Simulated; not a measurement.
# 48SiO₂–24B₂O₃–14Na₂O–14MgO (mol %) glass: distribution of bond angles

A 48SiO₂–24B₂O₃–14Na₂O–14MgO (mol %) glass at 2.58 g/cm³. 97 atoms were held at 3000 K as a melt, then quenched to 300 K at 50 K/ps, with Guillot and Sator's pair potential (2007) with the boron terms of Wang and co-workers (2018). After that cell and atoms were relaxed with LDA, which took the density from 2.44 to 2.58 g/cm³.

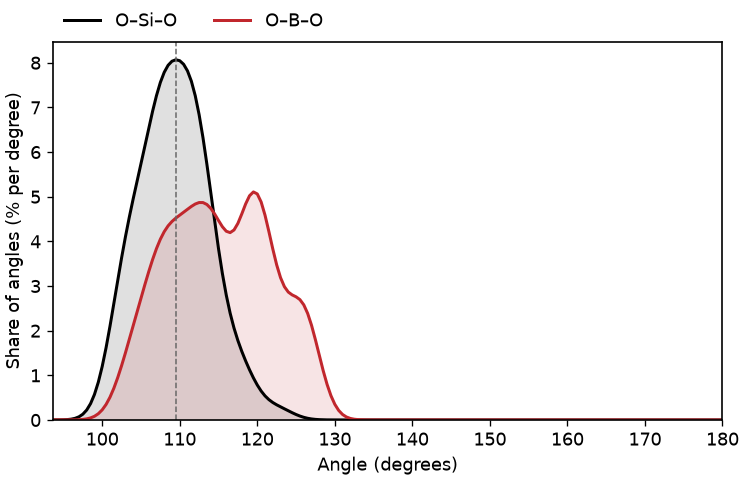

The O–Si–O angles average 109.4° with a standard deviation of 4.4°; every Si atom has four neighbours, and a regular tetrahedron has 109.5° (dashed). The O–B–O angles average 115.2° with a standard deviation of 6.6°; 10 of the 14 B atoms have three neighbours and 4 four, counted to 2.0 Å. The curves are smoothed by 2°.

Unless a measurement is named, the values are calculated.

Cost of the run (cell relaxation, LDA, Na8Mg4Si14B14O57, 97 atoms, k-mesh 1×1×1, cutoff 420 eV): 5 min of wall time on 4 threads of Intel Xeon Platinum 8375C at 2.90GHz (Ice Lake), shared host.
